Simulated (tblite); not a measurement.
**Run report: CH₁₂GeSi₃, geometry relaxation (part 2 of 2)**

CH₁₂GeSi₃, SMILES [SiH3][CH2][GeH]([SiH3])[SiH3]; GFN2-xTB geometry optimisation, gas phase (tblite 0.8.0). 

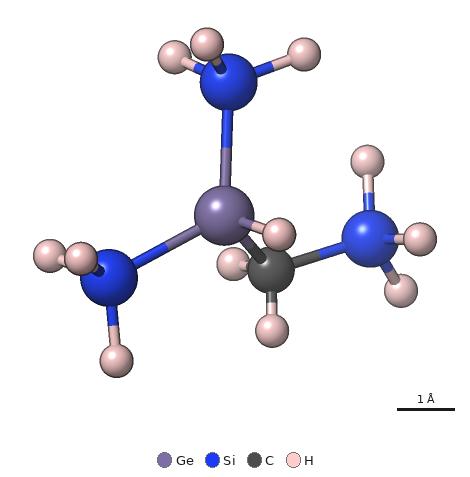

Figure 1. The geometry at step 160 of the log (ball-and-stick view, seen at a tilt).

## Trajectory as extended XYZ, continued
```
17
Properties=species:S:1:pos:R:3:forces:R:3 step=96 energy=-418.16612
Ge   -0.6501   -0.0260    0.4262    0.0270  -0.0720  -0.0440
Si   -0.2915    2.2935    0.4787   -0.0330   0.0280   0.0040
Si   -2.6739   -1.0643   -0.2131    0.0410  -0.0110   0.0180
C     0.8629   -0.9318   -0.5291   -0.0780  -0.0030   0.0210
Si    2.5894   -0.4846    0.1094   -0.0010   0.0320   0.0190
H    -0.4302   -0.4539    1.8849    0.0120  -0.0470   0.0050
H    -0.5929    2.9478   -0.7988   -0.0150  -0.0260   0.0120
H    -1.1442    2.9024    1.5035    0.0080   0.0290  -0.0240
H     1.1024    2.5845    0.8096    0.0210   0.0460   0.0160
H    -3.0992   -0.6054   -1.5388   -0.0220   0.0110   0.0160
H    -3.7505   -0.8054    0.7440   -0.0150   0.0620  -0.0170
H    -2.5378   -2.5207   -0.2826    0.0380  -0.0290  -0.0270
H     0.7228   -2.0099   -0.4625   -0.0310  -0.0740   0.0890
H     0.7838   -0.7006   -1.5917    0.0410   0.0760  -0.0440
H     3.5514   -1.5278   -0.2580   -0.0010  -0.0320  -0.0090
H     2.5702   -0.3342    1.5686    0.0060  -0.0320  -0.0180
H     3.0160    0.7807   -0.4939    0.0010   0.0410  -0.0170
17
Properties=species:S:1:pos:R:3:forces:R:3 step=104 energy=-418.17597
Ge   -0.6265   -0.0539    0.4749    0.0120  -0.0520  -0.0100
Si   -0.3254    2.2748    0.4728   -0.0380   0.0150   0.0100
Si   -2.6644   -1.0375   -0.2017    0.0120  -0.0080  -0.0200
C     0.8775   -0.9464   -0.5006   -0.0430   0.0170   0.0220
Si    2.6155   -0.4884    0.1020    0.0080  -0.0230   0.0170
H    -0.3937   -0.5041    1.9267   -0.0030  -0.0030  -0.0190
H    -0.6608    2.8561   -0.8312    0.0060  -0.0130   0.0060
H    -1.2033    2.9010    1.4640    0.0020   0.0230  -0.0020
H     1.0537    2.6418    0.7897    0.0230   0.0310   0.0070
H    -3.0523   -0.5207   -1.5178    0.0010  -0.0070  -0.0180
H    -3.7643   -0.7299    0.7148    0.0180  -0.0020   0.0190
H    -2.5792   -2.4977   -0.3184    0.0140   0.0380   0.0120
H     0.7419   -2.0267   -0.4169    0.0050   0.0290  -0.0260
H     0.7875   -0.7032   -1.5615    0.0020  -0.0460   0.0080
H     3.5702   -1.5140   -0.3355   -0.0050  -0.0040   0.0040
H     2.6291   -0.4064    1.5667    0.0200  -0.0030  -0.0280
H     3.0229    0.7994   -0.4715   -0.0350   0.0060   0.0170
17
Properties=species:S:1:pos:R:3:forces:R:3 step=112 energy=-418.17918
Ge   -0.6172   -0.0659    0.4749    0.0080  -0.0040   0.0010
Si   -0.3314    2.2672    0.4837   -0.0060   0.0240  -0.0030
Si   -2.6638   -1.0167   -0.2130   -0.0030  -0.0040  -0.0150
C     0.8839   -0.9687   -0.4912    0.0020   0.0030   0.0170
Si    2.6208   -0.4848    0.0952    0.0050  -0.0090   0.0190
H    -0.3964   -0.5346    1.9211   -0.0010   0.0070  -0.0010
H    -0.6709    2.8269   -0.8278   -0.0020   0.0020  -0.0170
H    -1.2170    2.9079    1.4593    0.0010  -0.0110   0.0040
H     1.0412    2.6687    0.7920    0.0080   0.0030   0.0140
H    -3.0527   -0.4963   -1.5278    0.0100  -0.0100  -0.0060
H    -3.7513   -0.6902    0.7121    0.0090  -0.0100   0.0090
H    -2.5958   -2.4772   -0.3255    0.0040   0.0200   0.0050
H     0.7574   -2.0462   -0.3799   -0.0070  -0.0240   0.0150
H     0.7893   -0.7641   -1.5588    0.0020   0.0180  -0.0110
H     3.5932   -1.4841   -0.3652   -0.0150   0.0190  -0.0180
H     2.6647   -0.4278    1.5602   -0.0050  -0.0050  -0.0150
H     2.9744    0.8301   -0.4529   -0.0110  -0.0180   0.0010
17
Properties=species:S:1:pos:R:3:forces:R:3 step=120 energy=-418.18017
Ge   -0.6165   -0.0675    0.4830    0.0180  -0.0100  -0.0040
Si   -0.3312    2.2659    0.4807   -0.0040   0.0110   0.0090
Si   -2.6611   -1.0075   -0.2194   -0.0030  -0.0080  -0.0080
C     0.8824   -0.9807   -0.4747    0.0170   0.0050   0.0050
Si    2.6209   -0.4843    0.0954   -0.0080  -0.0110   0.0060
H    -0.4022   -0.5366    1.9292   -0.0070   0.0120   0.0080
H    -0.6704    2.8145   -0.8360    0.0040   0.0060  -0.0040
H    -1.2191    2.9062    1.4544   -0.0040  -0.0060  -0.0040
H     1.0389    2.6709    0.7959    0.0070   0.0060   0.0030
H    -3.0397   -0.4891   -1.5378    0.0020   0.0030   0.0010
H    -3.7456   -0.6814    0.7083   -0.0100   0.0020   0.0010
H    -2.6037   -2.4668   -0.3341    0.0130  -0.0090   0.0050
H     0.7592   -2.0583   -0.3550   -0.0110   0.0050   0.0020
H     0.7873   -0.7798   -1.5435   -0.0070  -0.0110  -0.0040
H     3.5995   -1.4594   -0.4000   -0.0070   0.0030  -0.0090
H     2.6899   -0.4412    1.5592   -0.0060  -0.0090  -0.0110
H     2.9401    0.8394   -0.4495    0.0070   0.0110   0.0030
17
Properties=species:S:1:pos:R:3:forces:R:3 step=128 energy=-418.18130
Ge   -0.6147   -0.0611    0.4903   -0.0270   0.0040  -0.0070
Si   -0.3217    2.2712    0.4824   -0.0130  -0.0050   0.0170
Si   -2.6538   -1.0068   -0.2262    0.0130   0.0020   0.0080
C     0.8756   -0.9901   -0.4622    0.0130  -0.0060   0.0080
Si    2.6167   -0.4844    0.0875   -0.0160  -0.0220   0.0040
H    -0.4186   -0.5230    1.9429    0.0100   0.0080  -0.0150
H    -0.6507    2.8140   -0.8382    0.0010   0.0160  -0.0170
H    -1.2239    2.9059    1.4466    0.0010   0.0070  -0.0030
H     1.0439    2.6825    0.8082    0.0020   0.0030   0.0080
H    -3.0278   -0.4915   -1.5474    0.0060  -0.0060   0.0040
H    -3.7453   -0.6816    0.6940   -0.0090  -0.0100  -0.0040
H    -2.5785   -2.4668   -0.3346   -0.0040   0.0100   0.0010
H     0.7464   -2.0640   -0.3195    0.0150  -0.0110  -0.0010
H     0.7735   -0.8117   -1.5344   -0.0130   0.0020   0.0020
H     3.5986   -1.4331   -0.4498   -0.0020  -0.0040   0.0060
H     2.6981   -0.4686    1.5509    0.0120  -0.0150  -0.0080
H     2.9108    0.8533   -0.4342    0.0100   0.0270  -0.0040
17
Properties=species:S:1:pos:R:3:forces:R:3 step=136 energy=-418.18250
Ge   -0.6186   -0.0480    0.5031   -0.0210  -0.0060   0.0000
Si   -0.3247    2.2840    0.4806   -0.0040  -0.0030   0.0070
Si   -2.6447   -1.0072   -0.2261   -0.0060  -0.0030  -0.0020
C     0.8659   -0.9931   -0.4413    0.0180  -0.0130  -0.0260
Si    2.6168   -0.4921    0.0773   -0.0060  -0.0120  -0.0030
H    -0.4306   -0.4973    1.9583    0.0140   0.0010   0.0110
H    -0.6341    2.8176   -0.8489    0.0010   0.0130  -0.0080
H    -1.2403    2.9232    1.4290    0.0010   0.0080  -0.0060
H     1.0359    2.6989    0.8236   -0.0010   0.0000   0.0070
H    -3.0049   -0.4986   -1.5540    0.0040  -0.0060   0.0050
H    -3.7566   -0.6950    0.6748    0.0060  -0.0130  -0.0050
H    -2.5458   -2.4661   -0.3341   -0.0140   0.0120   0.0050
H     0.7426   -2.0671   -0.2897   -0.0160   0.0140   0.0130
H     0.7481   -0.8251   -1.5137    0.0090   0.0010  -0.0110
H     3.5860   -1.4254   -0.5077    0.0040  -0.0030  -0.0050
H     2.7341   -0.5262    1.5365    0.0080  -0.0010   0.0190
H     2.8994    0.8613   -0.4113    0.0020   0.0120   0.0010
17
Properties=species:S:1:pos:R:3:forces:R:3 step=144 energy=-418.18326
Ge   -0.6197   -0.0366    0.5002   -0.0120   0.0030  -0.0050
Si   -0.3315    2.2965    0.4779    0.0000   0.0180   0.0010
Si   -2.6405   -1.0136   -0.2231    0.0030  -0.0020   0.0070
C     0.8628   -0.9854   -0.4452   -0.0010  -0.0130  -0.0090
Si    2.6173   -0.5043    0.0777    0.0110   0.0060  -0.0060
H    -0.4179   -0.4759    1.9577    0.0020  -0.0050  -0.0010
H    -0.6264    2.8410   -0.8514    0.0020  -0.0040   0.0030
H    -1.2547    2.9346    1.4201   -0.0040   0.0020  -0.0070
H     1.0244    2.7122    0.8389    0.0020  -0.0050   0.0030
H    -2.9995   -0.5151   -1.5547   -0.0020   0.0000   0.0000
H    -3.7580   -0.7133    0.6740    0.0020   0.0010  -0.0010
H    -2.5305   -2.4716   -0.3243   -0.0050  -0.0020   0.0020
H     0.7275   -2.0570   -0.2880   -0.0050   0.0000  -0.0060
H     0.7507   -0.8202   -1.5190   -0.0010   0.0010   0.0090
H     3.5731   -1.4426   -0.5225    0.0050   0.0090  -0.0010
H     2.7432   -0.5576    1.5364   -0.0010   0.0020   0.0000
H     2.9079    0.8532   -0.3983    0.0020  -0.0090   0.0110
17
Properties=species:S:1:pos:R:3:forces:R:3 step=152 energy=-418.18348
Ge   -0.6188   -0.0340    0.4980   -0.0060   0.0040   0.0000
Si   -0.3336    2.3014    0.4774   -0.0090  -0.0050   0.0060
Si   -2.6399   -1.0141   -0.2216    0.0110   0.0010   0.0050
C     0.8633   -0.9882   -0.4443    0.0000  -0.0030  -0.0070
Si    2.6196   -0.5081    0.0764   -0.0070  -0.0030  -0.0010
H    -0.4147   -0.4731    1.9552   -0.0020  -0.0020   0.0040
H    -0.6239    2.8444   -0.8530    0.0060  -0.0010  -0.0050
H    -1.2645    2.9386    1.4131    0.0040  -0.0030  -0.0080
H     1.0202    2.7161    0.8466    0.0030   0.0000   0.0020
H    -2.9979   -0.5166   -1.5533   -0.0040   0.0010  -0.0080
H    -3.7578   -0.7117    0.6735   -0.0030   0.0030   0.0080
H    -2.5328   -2.4722   -0.3211   -0.0010  -0.0030   0.0030
H     0.7232   -2.0591   -0.2846    0.0070   0.0040  -0.0020
H     0.7510   -0.8259   -1.5183    0.0020   0.0040   0.0000
H     3.5775   -1.4367   -0.5353    0.0010   0.0030   0.0010
H     2.7494   -0.5703    1.5343   -0.0010  -0.0040   0.0020
H     2.9081    0.8537   -0.3865   -0.0010   0.0040   0.0020
17
Properties=species:S:1:pos:R:3:forces:R:3 step=160 energy=-418.18405
Ge   -0.6157   -0.0294    0.4922    0.0090  -0.0020   0.0200
Si   -0.3425    2.3078    0.4717    0.0010  -0.0160  -0.0220
Si   -2.6361   -1.0178   -0.2090   -0.0260  -0.0080   0.0020
C     0.8645   -0.9810   -0.4571   -0.0100  -0.0010  -0.0140
Si    2.6192   -0.5199    0.0799    0.0430   0.0400  -0.0180
H    -0.4071   -0.4680    1.9503    0.0050   0.0030  -0.0090
H    -0.5962    2.8445   -0.8687    0.0040  -0.0040  -0.0060
H    -1.2992    2.9493    1.3761   -0.0120  -0.0030   0.0080
H     0.9987    2.7281    0.8748    0.0220   0.0040   0.0090
H    -3.0002   -0.5315   -1.5440   -0.0070  -0.0080   0.0050
H    -3.7461   -0.7014    0.6933    0.0080  -0.0060  -0.0130
H    -2.5336   -2.4783   -0.2929   -0.0020   0.0190   0.0020
H     0.7200   -2.0536   -0.3104   -0.0060   0.0210  -0.0170
H     0.7601   -0.8020   -1.5297   -0.0070  -0.0110   0.0180
H     3.5790   -1.4285   -0.5583   -0.0020  -0.0100   0.0040
H     2.7437   -0.6272    1.5351    0.0030   0.0000   0.0090
H     2.9200    0.8530   -0.3468   -0.0210  -0.0180   0.0200
17
Properties=species:S:1:pos:R:3:forces:R:3 step=168 energy=-418.18579
Ge   -0.6165   -0.0247    0.4894    0.0530  -0.0100   0.0040
Si   -0.3413    2.3122    0.4514    0.0120   0.0020  -0.0130
Si   -2.6373   -1.0327   -0.1779   -0.0290  -0.0050  -0.0060
C     0.8648   -0.9529   -0.4862   -0.0410   0.0110   0.0070
Si    2.6194   -0.5302    0.0855   -0.0130   0.0050   0.0320
H    -0.3895   -0.4624    1.9464    0.0090   0.0100  -0.0280
H    -0.4955    2.8317   -0.9124    0.0100  -0.0160   0.0200
H    -1.3578    2.9730    1.2752    0.0090  -0.0110  -0.0010
H     0.9746    2.7245    0.9440   -0.0190   0.0090  -0.0020
H    -3.0193   -0.5858   -1.5217   -0.0040   0.0010   0.0100
H    -3.7302   -0.6884    0.7338   -0.0150  -0.0060  -0.0130
H    -2.5411   -2.4947   -0.2248    0.0050   0.0090   0.0070
H     0.7048   -2.0284   -0.3907    0.0150  -0.0030   0.0020
H     0.7671   -0.7265   -1.5499    0.0030   0.0040  -0.0020
H     3.5846   -1.4019   -0.5941   -0.0040   0.0060  -0.0160
H     2.7306   -0.7387    1.5323    0.0040   0.0140  -0.0100
H     2.9111    0.8702   -0.2440    0.0040  -0.0190   0.0080
17
Properties=species:S:1:pos:R:3:forces:R:3 step=176 energy=-418.18780
Ge   -0.6040   -0.0212    0.4816   -0.0040  -0.0140   0.0020
Si   -0.3451    2.3136    0.4252    0.0050  -0.0060  -0.0030
Si   -2.6392   -1.0359   -0.1373   -0.0400  -0.0120  -0.0050
C     0.8690   -0.9297   -0.5181   -0.0170   0.0090   0.0130
Si    2.6192   -0.5512    0.0975    0.0030  -0.0100   0.0090
H    -0.3506   -0.4460    1.9350    0.0100  -0.0110  -0.0020
H    -0.3842    2.7991   -0.9570    0.0100   0.0090  -0.0060
H    -1.4381    2.9720    1.1438   -0.0130   0.0090   0.0070
H     0.9124    2.7565    1.0274    0.0060   0.0100  -0.0010
H    -3.0431   -0.6304   -1.4881    0.0170  -0.0010   0.0090
H    -3.7265   -0.6607    0.7694    0.0010   0.0010   0.0000
H    -2.5529   -2.4995   -0.1350    0.0110   0.0110   0.0000
H     0.7010   -2.0069   -0.4757    0.0010  -0.0130   0.0070
H     0.7852   -0.6521   -1.5706    0.0150   0.0040  -0.0100
H     3.5834   -1.3519   -0.6676   -0.0060   0.0120   0.0100
H     2.7328   -0.8852    1.5205   -0.0030  -0.0030  -0.0210
H     2.9091    0.8736   -0.0948    0.0020   0.0050  -0.0090
17
Properties=species:S:1:pos:R:3:forces:R:3 step=184 energy=-418.18844
Ge   -0.6064   -0.0233    0.4859    0.0060   0.0110  -0.0060
Si   -0.3410    2.3133    0.4193   -0.0010  -0.0120  -0.0030
Si   -2.6466   -1.0368   -0.1263   -0.0020  -0.0040   0.0030
C     0.8648   -0.9285   -0.5198   -0.0020   0.0090   0.0050
Si    2.6151   -0.5512    0.0972    0.0060  -0.0130   0.0120
H    -0.3390   -0.4494    1.9366   -0.0010  -0.0060  -0.0010
H    -0.3368    2.7869   -0.9683    0.0030   0.0030   0.0050
H    -1.4563    2.9770    1.0998    0.0020   0.0040  -0.0030
H     0.8987    2.7673    1.0510   -0.0060  -0.0010   0.0010
H    -3.0396   -0.6407   -1.4827    0.0080  -0.0020   0.0080
H    -3.7377   -0.6540    0.7731    0.0090  -0.0040  -0.0060
H    -2.5510   -2.4996   -0.1124   -0.0050   0.0080   0.0000
H     0.6978   -2.0065   -0.4837    0.0030   0.0040  -0.0010
H     0.7875   -0.6436   -1.5711   -0.0100  -0.0050  -0.0030
H     3.5837   -1.3152   -0.6983   -0.0020   0.0040   0.0010
H     2.7432   -0.9333    1.5061   -0.0060  -0.0010  -0.0060
H     2.8921    0.8815   -0.0503   -0.0020   0.0050  -0.0080
17
Properties=species:S:1:pos:R:3:forces:R:3 step=192 energy=-418.18866
Ge   -0.6063   -0.0203    0.4841    0.0050   0.0090   0.0010
Si   -0.3377    2.3156    0.4147   -0.0010  -0.0010  -0.0050
Si   -2.6448   -1.0405   -0.1167   -0.0090  -0.0070   0.0000
C     0.8619   -0.9232   -0.5261   -0.0050  -0.0040  -0.0030
Si    2.6107   -0.5534    0.0983    0.0070   0.0040  -0.0010
H    -0.3340   -0.4501    1.9324    0.0020   0.0010   0.0060
H    -0.2965    2.7859   -0.9737    0.0000  -0.0030   0.0070
H    -1.4679    2.9848    1.0647    0.0010   0.0020  -0.0030
H     0.8867    2.7705    1.0748   -0.0040  -0.0020   0.0050
H    -3.0379   -0.6570   -1.4760    0.0020   0.0030  -0.0050
H    -3.7365   -0.6535    0.7795    0.0030   0.0020   0.0000
H    -2.5496   -2.5026   -0.0907    0.0010  -0.0010   0.0000
H     0.6928   -2.0010   -0.4956    0.0020  -0.0030   0.0010
H     0.7852   -0.6341   -1.5762   -0.0020   0.0020   0.0000
H     3.5832   -1.2922   -0.7155    0.0020  -0.0040   0.0000
H     2.7392   -0.9686    1.4975   -0.0030   0.0030  -0.0030
H     2.8800    0.8840   -0.0194    0.0000  -0.0010  -0.0010
17
Properties=species:S:1:pos:R:3:forces:R:3 step=200 energy=-418.18877
Ge   -0.6058   -0.0187    0.4880   -0.0040  -0.0040   0.0030
Si   -0.3387    2.3169    0.4126    0.0080   0.0040   0.0020
Si   -2.6435   -1.0440   -0.1105    0.0000   0.0020   0.0010
C     0.8597   -0.9190   -0.5291   -0.0040   0.0020  -0.0010
Si    2.6097   -0.5556    0.0956    0.0050  -0.0030  -0.0030
H    -0.3278   -0.4468    1.9364    0.0010   0.0020  -0.0020
H    -0.2726    2.7796   -0.9771    0.0040  -0.0020   0.0020
H    -1.4779    2.9946    1.0372   -0.0060  -0.0040   0.0010
H     0.8736    2.7732    1.0944   -0.0050  -0.0020  -0.0010
H    -3.0326   -0.6652   -1.4726    0.0010  -0.0020   0.0010
H    -3.7368   -0.6524    0.7818    0.0030   0.0000  -0.0020
H    -2.5469   -2.5060   -0.0773   -0.0010   0.0020  -0.0010
H     0.6903   -1.9968   -0.5054   -0.0030  -0.0020   0.0030
H     0.7808   -0.6230   -1.5771    0.0010   0.0020  -0.0040
H     3.5813   -1.2851   -0.7280   -0.0020   0.0030   0.0010
H     2.7371   -0.9910    1.4884    0.0010   0.0020   0.0060
H     2.8785    0.8833   -0.0008    0.0000   0.0000  -0.0050
17
Properties=species:S:1:pos:R:3:forces:R:3 step=208 energy=-418.19097
Ge   -0.6024   -0.0504    0.5149    0.0010  -0.0010   0.0000
Si   -0.3066    2.2831    0.5076   -0.0030   0.0030   0.0000
Si   -2.6581   -1.0327   -0.0924   -0.0070  -0.0050   0.0000
C     0.8396   -0.9440   -0.5408    0.0000   0.0020   0.0000
Si    2.6048   -0.5010   -0.0182   -0.0030  -0.0030  -0.0020
H    -0.3109   -0.5220    1.9469    0.0000   0.0000   0.0000
H    -0.0600    2.7680   -0.8534    0.0010   0.0010   0.0010
H    -1.5132    2.9593    0.9937    0.0030  -0.0020  -0.0020
H     0.8115    2.7140    1.3478   -0.0020   0.0000   0.0000
H    -2.9841   -0.7198   -1.4878    0.0010  -0.0020   0.0060
H    -3.7634   -0.5438    0.7355    0.0070  -0.0030  -0.0060
H    -2.6263   -2.4932    0.0283   -0.0010   0.0100   0.0000
H     0.7039   -2.0243   -0.4686    0.0000  -0.0020   0.0000
H     0.7020   -0.6904   -1.5940    0.0000   0.0000   0.0010
H     3.5604   -1.2681   -0.8258    0.0000  -0.0010  -0.0010
H     2.8023   -0.8233    1.3971    0.0000  -0.0020   0.0030
H     2.8288    0.9327   -0.2344    0.0010   0.0050   0.0000
17
Properties=species:S:1:pos:R:3:forces:R:3 step=213 energy=-418.19131
Ge   -0.5877   -0.0555    0.5320   -0.0010   0.0010   0.0000
Si   -0.3037    2.2798    0.5262   -0.0010  -0.0020   0.0010
Si   -2.6573   -1.0482   -0.0082    0.0040   0.0050   0.0000
C     0.8233   -0.9308   -0.5790   -0.0010   0.0000  -0.0010
Si    2.6014   -0.4897   -0.1005    0.0010   0.0020   0.0020
H    -0.2438   -0.5337    1.9502    0.0000   0.0000   0.0000
H     0.0187    2.7599   -0.8204    0.0000   0.0000  -0.0020
H    -1.5389    2.9526    0.9393   -0.0010   0.0000  -0.0010
H     0.7618    2.7200    1.4274    0.0020   0.0010   0.0010
H    -3.0003   -0.7907   -1.4101   -0.0010   0.0010  -0.0050
H    -3.7474   -0.5170    0.8124   -0.0040   0.0020   0.0040
H    -2.6344   -2.5016    0.1727    0.0000  -0.0080   0.0010
H     0.6930   -2.0126   -0.5197    0.0000   0.0000   0.0000
H     0.6539   -0.6612   -1.6235    0.0000   0.0000   0.0000
H     3.5350   -1.2164   -0.9690    0.0000   0.0000   0.0000
H     2.8489   -0.8647    1.2940    0.0000   0.0010  -0.0010
H     2.8059    0.9540   -0.2675   -0.0010  -0.0030   0.0000
```

The run was set up as follows.

## The input
```
{"job": {"kind": "relax", "xc": "GFN2-xTB", "basis": "xTB"}, "charge": 0, "multiplicity": 1}
Ge    -0.434014     0.077530     0.368862
Si    -0.661525     2.361157     0.368354
Si    -2.446794    -1.004889    -0.043530
C      0.985345    -0.577709    -0.777133
Si     2.520282    -0.881575     0.193614
H     -0.054746    -0.315469     1.826008
H     -1.176032     2.875059    -0.920700
H     -1.640218     2.689625     1.419769
H      0.643057     2.989980     0.760884
H     -2.984007    -0.561527    -1.316945
H     -3.399378    -0.704806     1.049506
H     -2.132045    -2.459906    -0.079925
H      0.667039    -1.596554    -1.200781
H      1.195563     0.082011    -1.655003
H      2.960590    -2.262014     0.059681
H      2.356369    -0.625692     1.619684
H      3.628994    -0.041059    -0.315976
```

The first line tells a small driver script what to run in tblite; the rest is the geometry in Å.

Run as:
```bash
OMP_NUM_THREADS=1 python <driver script> task.json out
```

## Key numbers

```json
{"quantity": "outcome", "value": "converged"}
{"quantity": "total energy", "value": "−418.1913 eV"}
{"quantity": "hardware", "value": "1 CPU thread, shared host"}
{"quantity": "wall time", "value": "11 s"}
{"quantity": "peak memory", "value": "0.18 GiB"}
```

Hardware: one thread of AMD EPYC 7R43. The machine was shared with other jobs.
